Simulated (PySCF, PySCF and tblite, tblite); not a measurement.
**C₃H₆BBrO₂: a path driven as rotation about a bond, and NMR exchange**

Aim: the barrier and rate of rotation about a bond in C₃H₆BBrO₂ (`C=C(Br)OBOC`), and what it does to NMR lines.

Computed with tblite 0.8.0 (tight binding) and PySCF 2.14.0 (DFT, with response routines of our own); each step states its level. Atoms count from 0 throughout.

## Step 1: The molecule as given

13 atoms, charge 0, multiplicity 1; geometry from: force field or distance geometry start.

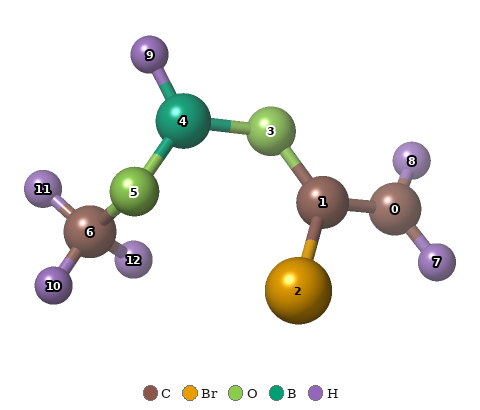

The starting geometry (carbon brown, bromine amber, oxygen green, boron teal, hydrogen purple), atoms numbered.

## Step 2: GFN2-xTB relaxation, start minimum

Job settings and geometry (Å):

```
{"job": {"xc": "GFN2-xTB", "basis": "xTB", "kind": "relax"}, "charge": 0, "multiplicity": 1}
C      2.635300    -0.441300     0.896200
C      1.373200     0.012400     0.957800
Br     0.316500    -0.530000     2.475200
O      0.914300     0.876100    -0.044700
B     -0.502400     1.289900    -0.241800
O     -1.628600     0.629400     0.435300
C     -2.059000    -0.444900    -0.359300
H      3.028900    -1.090700     1.664900
H      3.270900    -0.153900     0.073200
H     -0.737200     2.118700    -1.055100
H     -2.904600    -0.949300     0.164600
H     -2.448000    -0.105300    -1.341400
H     -1.263600    -1.210500    -0.479300
```

Run with:

```console
OMP_NUM_THREADS=1 python ens_run.py task.json out
```

The driver reads the study from task.json and runs its stages one after another.

What it wrote:

```text
step      E/eV     max force
  0    -624.30556    3.369
  1    -624.63597    2.139
  2    -624.80583    1.226
  3    -624.85782    0.715
  4    -624.88732    0.472
  5    -624.91867    0.634
  6    -624.93909    0.469
  7    -624.95660    0.333
  8    -624.96603    0.272
  9    -624.97627    0.330
 10    -624.98826    0.418
 11    -625.00476    0.477
 12    -625.02527    0.535
 13    -625.05318    0.419
 14    -625.08731    0.517
 15    -625.11871    0.623
 16    -625.15305    0.882
 17    -625.20085    0.829
 18    -625.22962    0.915
 19    -625.26071    0.665
 20    -625.29515    0.434
 21    -625.32302    0.380
 22    -625.35642    0.551
 23    -625.39021    0.650
 24    -625.41628    0.397
 25    -625.43282    0.352
 26    -625.44773    0.359
 27    -625.46485    0.407
 28    -625.48238    0.300
 29    -625.49272    0.406
 30    -625.50422    0.276
 31    -625.51315    0.273
 32    -625.52429    0.347
 33    -625.53418    0.284
 34    -625.54349    0.202
 35    -625.54952    0.179
 36    -625.55420    0.198
 37    -625.55851    0.211
 38    -625.56211    0.158
 39    -625.56452    0.121
 40    -625.56638    0.126
 41    -625.56875    0.157
 42    -625.57241    0.163
 43    -625.57699    0.188
 44    -625.58119    0.175
 45    -625.58464    0.144
 46    -625.58766    0.143
 47    -625.58975    0.091
 48    -625.59068    0.071
 49    -625.59112    0.059
 50    -625.59151    0.060
 51    -625.59196    0.055
 52    -625.59236    0.067
 53    -625.59266    0.066
 54    -625.59298    0.059
 55    -625.59353    0.082
 56    -625.59442    0.085
 57    -625.59556    0.095
 58    -625.59660    0.081
 59    -625.59742    0.074
 60    -625.59811    0.074
 61    -625.59869    0.055
 62    -625.59901    0.029
 63    -625.59914    0.025
 64    -625.59920    0.019
 65    -625.59928    0.023
 66    -625.59937    0.027
 67    -625.59947    0.028
 68    -625.59958    0.028
 69    -625.59975    0.041
 70    -625.60008    0.059
 71    -625.60060    0.072
 72    -625.60118    0.074
 73    -625.60164    0.054
 74    -625.60192    0.038
 75    -625.60215    0.040
 76    -625.60247    0.046
 77    -625.60286    0.050
 78    -625.60334    0.067
 79    -625.60402    0.087
 80    -625.60498    0.095
 81    -625.60597    0.090
 82    -625.60673    0.068
 83    -625.60711    0.063
 84    -625.60745    0.034
 85    -625.60773    0.027
 86    -625.60785    0.025
 87    -625.60790    0.017
 88    -625.60793    0.012
 89    -625.60795    0.010
 90    -625.60796    0.005
 91    -625.60797    0.004
 92    -625.60797    0.003
```

Relaxing gained 1.302 eV and moved the atoms by 0.56 Å on average (rms).

## Step 3: Relaxed scan, rotation

Job settings and geometry (Å):

```
{"job": {"xc": "GFN2-xTB", "basis": "xTB", "coordinate": [["t", [3, 4, 5, 6], 0.5], ["t", [9, 4, 5, 6], 0.5]], "kind": "drive"}, "charge": 0, "multiplicity": 1}
C      2.767845    -0.236132     0.993336
C      1.517701     0.180989     1.088429
Br     0.453559    -0.370416     2.582484
O      0.925612     1.031470     0.245098
B     -0.319720     0.892047    -0.288791
O     -1.008115    -0.226271    -0.048406
C     -2.306002    -0.499563    -0.508375
H      3.202566    -0.877415     1.735806
H      3.377336     0.067225     0.160583
H     -0.688682     1.788905    -0.953421
H     -2.954181    -0.650063     0.357429
H     -2.694360     0.317845    -1.120495
H     -2.277948    -1.418135    -1.098082
```

What it wrote:

```text
point  coordinate     E/eV
  0    102.700     -625.57945
  1    117.200     -625.50064
  2    132.000     -625.38016
  3    147.100     -625.24664
  4    162.700     -625.14683
  5    178.200     -625.12388
  6    193.300     -625.12919
  7    209.100     -625.20220
  8    224.200     -625.31689
  9    239.000     -625.43258
 10    253.600     -625.51071
 11    268.200     -625.53821
```

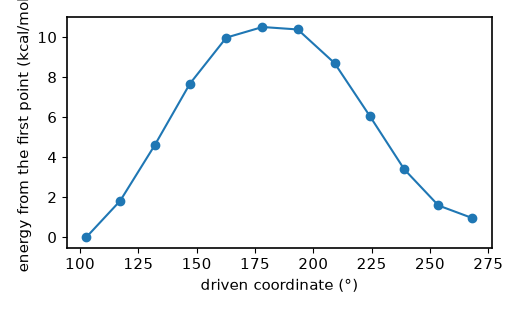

Energy along the scan.

## Step 4: Nudged elastic band, leg 1

Changed since step 3:

```diff
@@ -1,2 +1,2 @@
-{"job": {"xc": "GFN2-xTB", "basis": "xTB", "coordinate": [["t", [3, 4, 5, 6], 0.5], ["t", [9, 4, 5, 6], 0.5]], "kind": "drive"}, "charge": 0, "multiplicity": 1}
+{"job": {"xc": "GFN2-xTB", "basis": "xTB", "kind": "neb"}, "charge": 0, "multiplicity": 1}
 C      2.767845    -0.236132     0.993336
```

What it wrote:

```text
image   E - E0 / eV
  0       0.0000
  1       0.0364
  2       0.1984
  3       0.4861
  4       0.1686
  5       0.0870
  6       0.0623
```

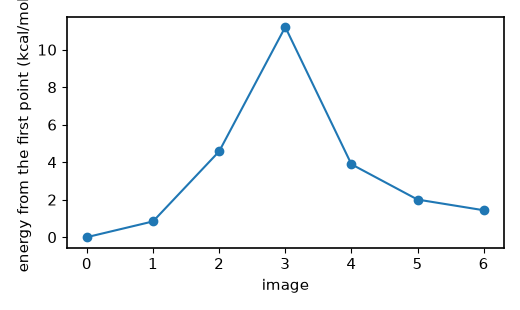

Energy along the band.

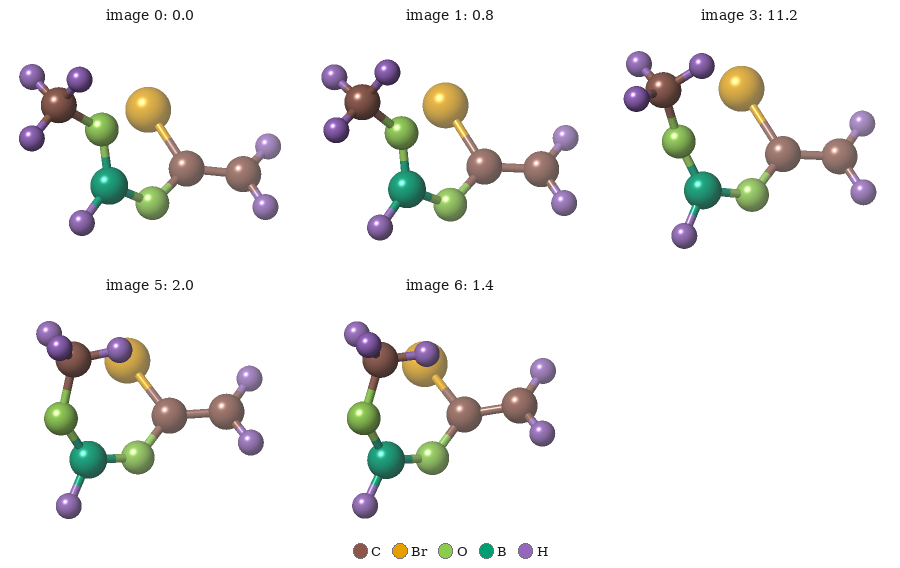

Images along the band, with energies in kcal/mol.

## Step 5: Saddle search, leg 1

Job settings and geometry (Å):

```
{"job": {"xc": "GFN2-xTB", "basis": "xTB", "kind": "saddle"}, "charge": 0, "multiplicity": 1}
C      2.632080    -0.359688     0.722390
C      1.392479     0.102167     0.719295
Br     0.135018    -0.637260     1.978830
O      0.955184     1.084803    -0.055660
B     -0.292207     1.280161    -0.619826
O     -1.281975     0.457194    -0.461871
C     -2.187043    -0.581677    -0.607230
H      2.957213    -1.109724     1.417106
H      3.343037     0.034028     0.018069
H     -0.364032     2.306664    -1.195489
H     -2.747661    -0.691803     0.324773
H     -2.878749    -0.362659    -1.428546
H     -1.663342    -1.522207    -0.811839
```

What it wrote:

```text
step      E/eV     max force
  0    -625.12188   0.0491
  1    -625.12562   0.1042
  2    -625.12464   0.0312
  3    -625.12624   0.0443
  4    -625.12701   0.0777
  5    -625.12773   0.0649
  6    -625.12824   0.0483
  7    -625.12837   0.0166
  8    -625.12841   0.0238
  9    -625.12846   0.0079
 10    -625.12846   0.0022
lowest wavenumbers (cm-1): -306.9 35.1 57.5 66.1 107.2 183.0
```

Point group C1; 1 imaginary mode, 307i cm⁻¹, carried by O5, C6. Steps downhill from it reached both ends.

At the saddle the angle B4–O5–C6 (175°) is nearly straight.

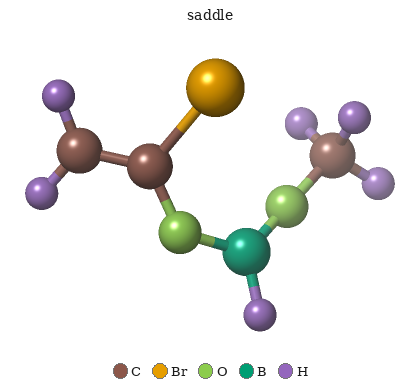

The saddle point.

## Step 6: Shieldings, start: PBE0/pcSseg-1

Job settings and geometry (Å):

```
{"job": {"kind": "nmr", "xc": "PBE0", "basis": "pcSseg-1", "pop": false}, "charge": 0, "multiplicity": 1}
C      2.767845    -0.236132     0.993336
C      1.517701     0.180989     1.088429
Br     0.453559    -0.370416     2.582484
O      0.925612     1.031470     0.245098
B     -0.319720     0.892047    -0.288791
O     -1.008115    -0.226271    -0.048406
C     -2.306002    -0.499563    -0.508375
H      3.202566    -0.877415     1.735806
H      3.377336     0.067225     0.160583
H     -0.688682     1.788905    -0.953421
H     -2.954181    -0.650063     0.357429
H     -2.694360     0.317845    -1.120495
H     -2.277948    -1.418135    -1.098082
```

What it wrote:

```text
coarse grid: 53248 points
cycle   1  E = -2866.3711773796  dE = -1.549e-01  |g| = 1.025e+00  |ddm| = 3.282e+00
cycle   2  E = -2866.2451171149  dE =  1.261e-01  |g| = 1.187e+00  |ddm| = 1.272e+00
cycle   3  E = -2866.4808151614  dE = -2.357e-01  |g| = 2.254e-01  |ddm| = 9.431e-01
cycle   4  E = -2866.4893715445  dE = -8.556e-03  |g| = 6.823e-02  |ddm| = 1.697e-01
cycle   5  E = -2866.4900676448  dE = -6.961e-04  |g| = 2.556e-02  |ddm| = 6.329e-02
cycle   6  E = -2866.4901953692  dE = -1.277e-04  |g| = 4.395e-03  |ddm| = 1.885e-02
cycle   7  E = -2866.4901986347  dE = -3.265e-06  |g| = 1.627e-03  |ddm| = 5.118e-03
final grid: 112560 points
cycle   8  E = -2866.4901959754  dE =  9.874e-07  |g| = 2.656e-03  |ddm| = 4.006e-03
cycle   9  E = -2866.4901930087  dE =  2.967e-06  |g| = 4.443e-03  |ddm| = 5.790e-03
cycle  10  E = -2866.4901976636  dE = -4.655e-06  |g| = 3.454e-04  |ddm| = 3.512e-03
cycle  11  E = -2866.4901976928  dE = -2.923e-08  |g| = 3.399e-05  |ddm| = 3.108e-04
cycle  12  E = -2866.4901976930  dE = -1.924e-10  |g| = 1.666e-05  |ddm| = 4.053e-05
converged SCF energy = -2866.4901976930

GIAO shielding tensors (ppm)
atom      isotropic    diamagn.    paramagn.     s11        s22        s33       span
  0 C       82.042     253.040    -170.998    -11.634    114.944    142.815    154.449
  1 C       29.406     249.570    -220.164    -69.005     72.543     84.680    153.684
  2 Br    1863.700    3123.423   -1259.723   1201.793   1485.205   2904.101   1702.308
  3 O      118.535     394.919    -276.384     53.067     92.085    210.454    157.387
  4 B       77.035     198.811    -121.776     58.291     84.764     88.050     29.759
  5 O      191.155     400.291    -209.136     -9.760    239.942    343.282    353.043
  6 C      129.811     241.340    -111.528    102.065    103.782    183.586     81.521
  7 H       26.792      29.612      -2.820     23.794     23.991     32.592      8.798
  8 H       26.676      30.223      -3.547     23.066     24.690     32.271      9.206
  9 H       27.684      31.596      -3.911     24.842     27.012     31.199      6.357
 10 H       27.516      27.587      -0.070     23.167     26.010     33.372     10.204
 11 H       27.650      27.872      -0.223     24.342     25.736     32.872      8.530
 12 H       27.566      28.063      -0.498     23.436     25.419     33.842     10.406
```

It took 17 s on 1 thread of Arm Neoverse V2, shared host; peak memory 0.75 GiB.

This run: HOMO -7.01 eV, LUMO -0.21 eV; dipole 2.24 D.

## Step 7: Shieldings, saddle of leg 1: PBE0/pcSseg-1

Job settings and geometry (Å):

```
{"job": {"kind": "nmr", "xc": "PBE0", "basis": "pcSseg-1", "pop": false}, "charge": 0, "multiplicity": 1}
C      2.585470    -0.373853     0.719931
C      1.372459     0.150707     0.751986
Br     0.104424    -0.547661     2.029305
O      0.943626     1.166762     0.017736
B     -0.279379     1.302112    -0.627932
O     -1.162542     0.361329    -0.682288
C     -2.145744    -0.613050    -0.627874
H      2.875928    -1.164769     1.384440
H      3.313085    -0.001996     0.020572
H     -0.387468     2.349789    -1.156309
H     -2.525960    -0.693784     0.394887
H     -2.969304    -0.355125    -1.303693
H     -1.724594    -1.580462    -0.920761
```

What it wrote:

```text
coarse grid: 53248 points
cycle   1  E = -2866.3503386015  dE = -1.162e-01  |g| = 1.038e+00  |ddm| = 3.272e+00
cycle   2  E = -2866.2239930827  dE =  1.263e-01  |g| = 1.198e+00  |ddm| = 1.258e+00
cycle   3  E = -2866.4624724899  dE = -2.385e-01  |g| = 2.176e-01  |ddm| = 9.315e-01
cycle   4  E = -2866.4706546949  dE = -8.182e-03  |g| = 6.091e-02  |ddm| = 1.638e-01
cycle   5  E = -2866.4712163022  dE = -5.616e-04  |g| = 2.614e-02  |ddm| = 6.262e-02
cycle   6  E = -2866.4713596144  dE = -1.433e-04  |g| = 4.530e-03  |ddm| = 2.042e-02
cycle   7  E = -2866.4713633766  dE = -3.762e-06  |g| = 1.442e-03  |ddm| = 5.285e-03
final grid: 112560 points
cycle   8  E = -2866.4713178853  dE =  5.357e-07  |g| = 2.108e-03  |ddm| = 3.844e-03
cycle   9  E = -2866.4713165901  dE =  1.295e-06  |g| = 3.128e-03  |ddm| = 4.951e-03
cycle  10  E = -2866.4713190549  dE = -2.465e-06  |g| = 2.656e-04  |ddm| = 2.815e-03
cycle  11  E = -2866.4713190719  dE = -1.698e-08  |g| = 3.397e-05  |ddm| = 2.326e-04
cycle  12  E = -2866.4713190721  dE = -2.547e-10  |g| = 1.066e-05  |ddm| = 3.607e-05
converged SCF energy = -2866.4713190721

GIAO shielding tensors (ppm)
atom      isotropic    diamagn.    paramagn.     s11        s22        s33       span
  0 C       84.461     253.607    -169.146     -6.439    117.843    141.980    148.418
  1 C       31.224     250.869    -219.644    -66.479     73.251     86.900    153.379
  2 Br    1873.989    3125.185   -1251.196   1184.577   1513.638   2923.751   1739.173
  3 O      110.303     396.144    -285.841     38.315    101.199    191.395    153.080
  4 B       86.910     198.137    -111.227     71.142     93.011     96.577     25.435
  5 O      229.134     399.445    -170.312     87.562    197.130    402.708    315.146
  6 C      129.463     242.899    -113.436    104.208    105.374    178.806     74.597
  7 H       26.878      30.310      -3.432     23.777     24.141     32.715      8.938
  8 H       26.771      29.752      -2.981     23.245     24.672     32.397      9.152
  9 H       27.870      30.285      -2.415     23.824     26.805     32.981      9.157
 10 H       26.951      28.750      -1.798     22.394     26.685     31.775      9.381
 11 H       26.952      26.406       0.546     22.530     25.242     33.084     10.553
 12 H       27.156      29.176      -2.020     23.264     25.186     33.018      9.754
```

It took 17 s on 1 thread of Arm Neoverse V2, shared host; peak memory 0.79 GiB.

This run: HOMO -7.02 eV, LUMO -0.20 eV; dipole 2.31 D.

## Step 8: Shieldings, end: PBE0/pcSseg-1

Job settings and geometry (Å):

```
{"job": {"kind": "nmr", "xc": "PBE0", "basis": "pcSseg-1", "pop": false}, "charge": 0, "multiplicity": 1}
C      2.111976    -0.629219     0.686545
C      1.096521     0.142876     1.031819
Br     0.132618    -0.234262     2.665150
O      0.694611     1.249342     0.413284
B     -0.453020     1.551514    -0.268487
O     -1.452438     0.750037    -0.614205
C     -1.624508    -0.627786    -0.355863
H      2.414540    -1.463586     1.289395
H      2.663371    -0.424502    -0.214294
H     -0.527486     2.666373    -0.611917
H     -2.154452    -0.762720     0.590130
H     -2.231323    -1.035325    -1.165933
H     -0.672752    -1.163092    -0.315856
```

What it wrote:

```text
coarse grid: 53248 points
cycle   1  E = -2866.3658683371  dE = -1.775e-01  |g| = 1.029e+00  |ddm| = 3.281e+00
cycle   2  E = -2866.2369956320  dE =  1.289e-01  |g| = 1.193e+00  |ddm| = 1.203e+00
cycle   3  E = -2866.4750794471  dE = -2.381e-01  |g| = 2.356e-01  |ddm| = 8.793e-01
cycle   4  E = -2866.4844423164  dE = -9.363e-03  |g| = 8.407e-02  |ddm| = 1.842e-01
cycle   5  E = -2866.4856613910  dE = -1.219e-03  |g| = 2.527e-02  |ddm| = 7.639e-02
cycle   6  E = -2866.4857830958  dE = -1.217e-04  |g| = 4.886e-03  |ddm| = 1.907e-02
cycle   7  E = -2866.4857876733  dE = -4.577e-06  |g| = 1.464e-03  |ddm| = 5.825e-03
final grid: 112560 points
cycle   8  E = -2866.4858077466  dE =  6.114e-07  |g| = 2.249e-03  |ddm| = 3.911e-03
cycle   9  E = -2866.4858060985  dE =  1.648e-06  |g| = 3.490e-03  |ddm| = 4.994e-03
cycle  10  E = -2866.4858090028  dE = -2.904e-06  |g| = 2.789e-04  |ddm| = 2.877e-03
cycle  11  E = -2866.4858090220  dE = -1.916e-08  |g| = 3.813e-05  |ddm| = 2.569e-04
cycle  12  E = -2866.4858090222  dE = -2.483e-10  |g| = 1.590e-05  |ddm| = 4.059e-05
converged SCF energy = -2866.4858090222

GIAO shielding tensors (ppm)
atom      isotropic    diamagn.    paramagn.     s11        s22        s33       span
  0 C       81.943     254.316    -172.372    -10.625    113.837    142.618    153.242
  1 C       27.518     251.189    -223.671    -70.631     69.785     83.401    154.032
  2 Br    1780.257    3122.961   -1342.704   1036.849   1361.827   2942.097   1905.248
  3 O      115.983     395.210    -279.227     60.668     99.052    188.229    127.562
  4 B       80.150     196.779    -116.629     60.694     84.189     95.567     34.873
  5 O      215.379     392.179    -176.800     90.271    215.305    340.561    250.290
  6 C      131.666     247.357    -115.690    102.723    113.299    178.978     76.255
  7 H       26.669      29.924      -3.255     23.638     24.053     32.315      8.677
  8 H       26.617      30.677      -4.060     22.958     24.913     31.981      9.023
  9 H       28.060      30.079      -2.019     24.456     27.313     32.412      7.956
 10 H       27.241      29.560      -2.319     23.133     27.524     31.067      7.934
 11 H       27.739      28.636      -0.897     23.435     26.274     33.507     10.073
 12 H       26.776      31.949      -5.173     22.476     28.393     29.459      6.983
```

Run time: 17 s. Hardware: 1 thread of Arm Neoverse V2, shared host; peak memory 0.78 GiB.

Key values: HOMO -7.38 eV, LUMO -0.51 eV; dipole 2.31 D.

## Step 9: Kinetics and line shapes

Job settings and geometry (Å):

```
{"job": {"smiles": "C=C(Br)OBOC", "charge": 0, "mult": 1, "motion": "rotation", "what": "boronate", "atoms": [4, 5], "drives": [{"terms": [["t", [3, 4, 5, 6], 0.5], ["t", [9, 4, 5, 6], 0.5]], "by": 180, "n": 12}], "study": "path", "level": {"kind": "nmr", "xc": "PBE0", "basis": "pcSseg-1"}, "fields": [500, 600, 800], "first": 4, "seed": 729, "kind": "path"}, "charge": 0, "multiplicity": 1}
C      2.767845    -0.236132     0.993336
C      1.517701     0.180989     1.088429
Br     0.453559    -0.370416     2.582484
O      0.925612     1.031470     0.245098
B     -0.319720     0.892047    -0.288791
O     -1.008115    -0.226271    -0.048406
C     -2.306002    -0.499563    -0.508375
H      3.202566    -0.877415     1.735806
H      3.377336     0.067225     0.160583
H     -0.688682     1.788905    -0.953421
H     -2.954181    -0.650063     0.357429
H     -2.694360     0.317845    -1.120495
H     -2.277948    -1.418135    -1.098082
```

What it wrote:

```text
stationary points (kcal/mol above the start)
  n  kind          group   xTB      DFT    lowest mode
  0  minimum      C1       0.00     0.00      39.1
  1  saddle       C1      11.06    11.62    -306.9
  2  minimum      C1       1.44     2.15      50.6

GFN2-xTB energies: T/K, barrier G, reaction G (kcal/mol), k forward, k back (1/s)
 150.00     9.85     1.54     0.0139        2.4
 200.00     9.83     1.56       74.9   3.79e+03
 250.00     9.84     1.58   1.31e+04   3.18e+05
 298.15     9.85     1.60   3.72e+05   5.57e+06
 350.00     9.89     1.62   4.86e+06   5.02e+07
 400.00     9.94     1.64   3.08e+07   2.43e+08
 500.00    10.08     1.67   4.07e+08   2.19e+09

PBE0/pcSseg-1 + D3(BJ) energies: T/K, barrier G, reaction G (kcal/mol), k forward, k back (1/s)
 150.00    10.42     2.25    0.00208        3.9
 200.00    10.40     2.27       18.1   5.46e+03
 250.00    10.40     2.29   4.21e+03   4.26e+05
 298.15    10.42     2.31   1.43e+05   7.11e+06
 350.00    10.46     2.33   2.16e+06   6.19e+07
 400.00    10.51     2.35   1.51e+07   2.92e+08
 500.00    10.65     2.38   2.31e+08   2.54e+09
```

Barriers by level (kcal/mol; entropies in cal/(mol K)). Zero-point and thermal terms come from xTB in every row. ΔG‡ leaves symmetry out; the rate counts one path; effective ΔG‡, where given, is the barrier that would give that rate by Eyring's equation alone:

```tsv
level	ΔE‡	with zero-point	ΔH‡	ΔS‡	ΔG‡ (298 K)	ΔE of reaction	k at 298 K (1/s)	effective ΔG‡
GFN2-xTB	11.06	9.97	9.96	0.4	9.85	1.44	3.7e+05	9.85
PBE0/pcSseg-1 + D3(BJ)	11.62	10.54	10.53	0.4	10.42	2.15	1.4e+05	10.42
```

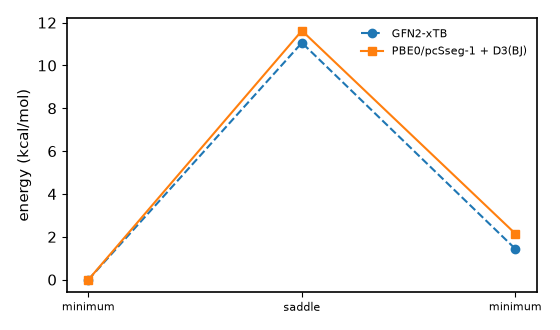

The xTB stationary points, at both levels.

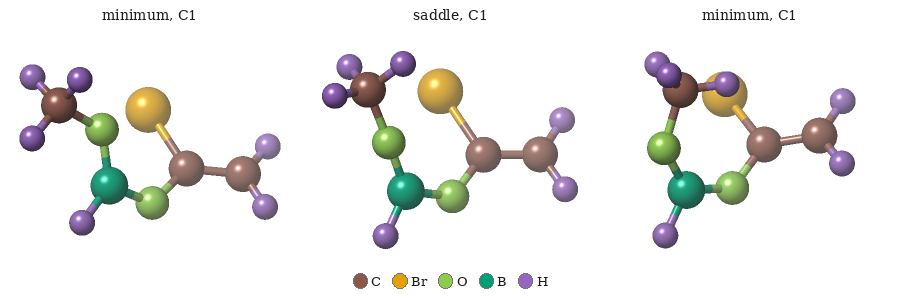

The stationary points in order.

Sites that the driver pairs across this motion, and where their lines would merge (no couplings; faster rotations or exchange between molecules can average them sooner):

```tsv
nucleus	sites: shielding (ppm)	proton frequency (MHz)	spread (Hz)	coalescence (K)	lines at 298 K
¹⁷O	O5: 191.2; O5 (end): 215.4	800	2628	not given	–
¹¹B	B4: 77.0; B4 (end): 80.2	800	800	not given	–
¹³C	C1: 29.4; C1 (end): 27.5	800	380	not given	–
¹³C	C6: 129.8; C6 (end): 131.7	800	373	not given	–
¹H	H9: 27.68; H9 (end): 28.06	800	301	not given	–
¹⁷O	O3: 118.5; O3 (end): 116.0	800	277	not given	–
¹H	H10, H11, H12: 27.58; H10, H11, H12 (end): 27.25	800	260	not given	–
¹H	H7: 26.79; H7 (end): 26.67	800	99	not given	–
```

A dash: the driver gave no coalescence for this row (it judged the minor form too scarce).

Rows that set an atom against itself at the end compare its shielding in the two forms.

Lines of quadrupolar nuclei are broad, so their coalescence could hardly be seen.

## Step 10: Summary of results

| quantity | value |
| --- | --- |
| barrier (PBE0/pcSseg-1 + D3(BJ)) | ΔE‡ 11.6, ΔG‡(298 K) 10.4 kcal/mol |
| barrier (GFN2-xTB) | ΔE‡ 11.1 kcal/mol |
| rate at 298 K | 1.4e+05 s⁻¹ |
| end of the path | 2.1 kcal/mol from the start |

**Reading.** The saddle has a nearly straight angle, B4–O5–C6 (175°), which it lacks at the start: the motion passes through an in-plane inversion or a T-shaped form rather than a plain rotation or pyramidal inversion. DFT puts the top 11.6 kcal/mol above the start (xTB: 11.1); the rate from the DFT barrier is 1.4e+05 s⁻¹ at 298 K. An error of 1.4 kcal/mol changes that rate tenfold.
